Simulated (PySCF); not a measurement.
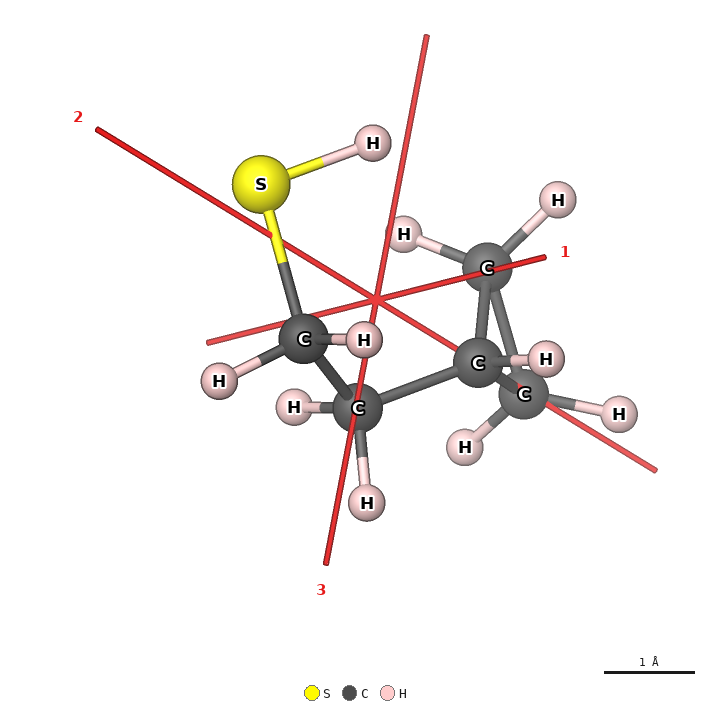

The three principal axes of inertia are drawn and numbered. Atoms fade into the background with distance from the viewer. The computed structure is the end point of a PBE0-D3(BJ)/def2-SVP optimisation. No frequency run is at hand to confirm it as a minimum. Masses are those of the most abundant isotopes; constants are for the rigid equilibrium geometry.

**Which line is the a axis (least moment of inertia), which b and which c?**

a is line 2, b is line 3, c is line 1; the moments are 87.8, 314, 374 u Å².

**Classify the rotor and give the rotational constants (cm⁻¹).**

An asymmetric top (C1): A = 0.192, B = 0.0537, C = 0.0451 cm⁻¹. Ray's parameter κ is −0.88, close to the prolate limit.

Cost: the PBE0-D3(BJ)/def2-SVP geometry optimisation behind this (16 atoms in its input) took 44 s on one thread (processor not recorded).
